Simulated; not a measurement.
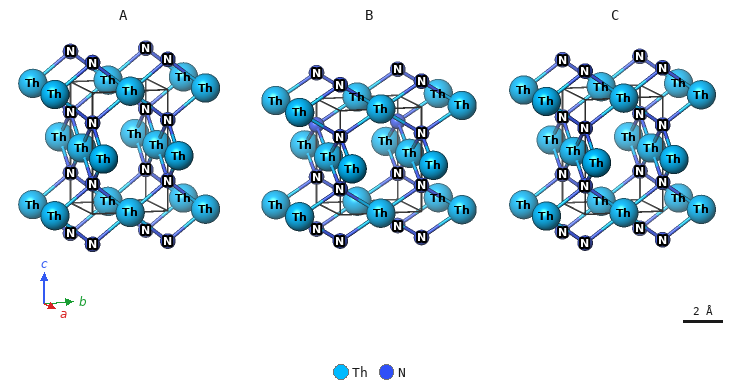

3 geometries from one relaxation of solid ThN (built on the PtS type) (coarse preliminary run), in shuffled order. The picture is a ball-and-stick view of the cell of the calculation, seen slightly off an axis.

Level of theory: DFT LDA, scalar-relativistic, plane waves, PAW. Settings: plane-wave cutoff 420 eV; k-point mesh 4 × 4 × 4; occupations gaussian; smearing width 0.05 eV; no spin polarisation; cell relaxed at fixed volume; force threshold 0.04 eV/Å; at most 40 steps.

**Put them in the order of the run, from the start to the converged end.**

B, C, A. They are steps 0, 2, 7, at +310 meV per atom, +55.9 meV per atom relative to the last. The energy falls by 310 meV per atom in 5 accepted moves (7 points after the start). All forces vanish by symmetry, so only the cell relaxes. The pressure goes from −19.91 to −21.04 GPa. At 2 points the geometry stayed and the basis and grid were re-selected for the new cell (energy shift of 12.5 meV per atom at most each time). The atoms keep their places relative to the cell (all moves are under 0.005 Å). The drawn cell changes at constant volume: a = b 4.367 → 4.049 Å (−7.3 %), c 5.437 → 6.325 Å (+16.3 %). Bond angles that change, for instance: N–Th–N 63.8° → 76.0°, N–Th–N 116.2° → 104.0°, Th–N–Th 116.2° → 104.0°. The space group stays P4_2/mmc (No. 131).

Run time: the LDA fixed-volume relaxation behind this (4 atoms in its input) took 12 s on 4 threads of Arm Neoverse N1, with a peak memory of 0.42 GiB. The command was `dft run input.yaml --threads 4 --pin off --max-ram 4096MiB --backend cpu --events-out ev --progress --plain --runs-dir out`. The host was shared, and the program was a development build.
